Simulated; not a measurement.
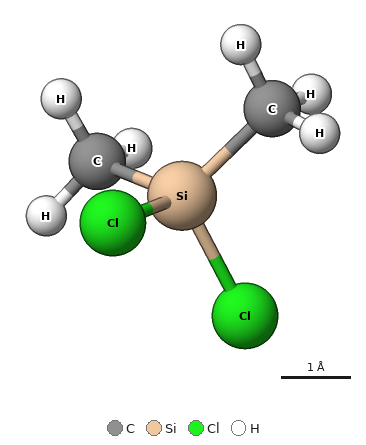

*The input geometry (ball-and-stick view, seen at a tilt).*

**Energy and gradient calculation of C$_{2}$H$_{6}$Cl$_{2}$Si**

C$_{2}$H$_{6}$Cl$_{2}$Si, set up with BCCD/MIDI, RHF.

The geometry comes from this level: PBE0-D4/def2-TZVP.

### Input
```yaml
crystal:
  periodic: [true, true, true]
  atoms:
    - {symbol: C, position_ang: [-1.474780, 0.260330, 0.569630]}
    - {symbol: Si, position_ang: [0.049440, 0.400780, -0.470390]}
    - {symbol: C, position_ang: [1.413930, -0.753620, 0.009340]}
    - {symbol: Cl, position_ang: [-0.457830, 0.039560, -2.432040]}
    - {symbol: Cl, position_ang: [0.750400, 2.332220, -0.351670]}
    - {symbol: H, position_ang: [-1.240880, 0.476080, 1.614990]}
    - {symbol: H, position_ang: [-2.234960, 0.966850, 0.231850]}
    - {symbol: H, position_ang: [-1.886320, -0.749770, 0.503510]}
    - {symbol: H, position_ang: [1.724400, -0.565080, 1.039920]}
    - {symbol: H, position_ang: [2.278000, -0.616910, -0.643230]}
    - {symbol: H, position_ang: [1.078600, -1.790430, -0.071900]}
basis:
  gaussian:
    orbitals: MIDI.json
    fitting: {mean_field: cc-pVTZ-jkfit, correlation: def2-TZVP-rifit.json}
hamiltonian: {pseudopotentials: {relativity: none}}
correlation: {method: bccd, electrons: all}
accuracy: low
output: {forces: true}
```

Launch command:
```bash
dft run run.yaml --threads 1 --pin off --max-ram 3480MiB --events-out events.jsonl --progress --plain --runs-dir runs
```

### What the program printed
```
Error: YAML parse error: error: line 2 column 3: crystal: missing field `lattice` (a structure is typed as `lattice` and `atoms`, a molecule's as `atoms` in Å alone, or read from a run's directory, `checkpoint`)
 --> <input>:2:3
  |
1 | crystal:
2 |   periodic: [true, true, true]
  |   ^ crystal: missing field `lattice` (a structure is typed as `lattice` and `atoms`, a molecule's as `atoms` in Å alone, or read from a run's directory, `checkpoint`)
3 |   atoms:
4 |     - {symbol: C, position_ang: [-1.474780, 0.260330, 0.569630]}
  |
```

### What the run reported

```tsv
quantity	value
outcome	refused by the program
hardware	1 thread of Intel Xeon @ 2.50GHz (Skylake/Cascade Lake), 189 GiB of memory available, shared host
```

### Diagnosis

Some settings of this run were drawn to be unusual or wrong (periodic set to yes (from no)). The program refused the input: “YAML parse error: error: line 2 column 3: crystal: missing field `lattice` (a structure is typed as `lattice` and `atoms`, a molecule's as `atoms` in Å alone, or read from a run's directory, `checkpoint`) --> <input>:2:3 | 1 | crystal: 2 | periodic: [true, true, true] | ^ crystal: missing field `lattice` (a structure …” The input asks for low accuracy.

The run behind this (11 atoms in its input) lasted 0.02 s of wall time on one thread of Intel Xeon at 2.5 GHz (Skylake/Cascade Lake). The machine was shared, and the program was a development build.
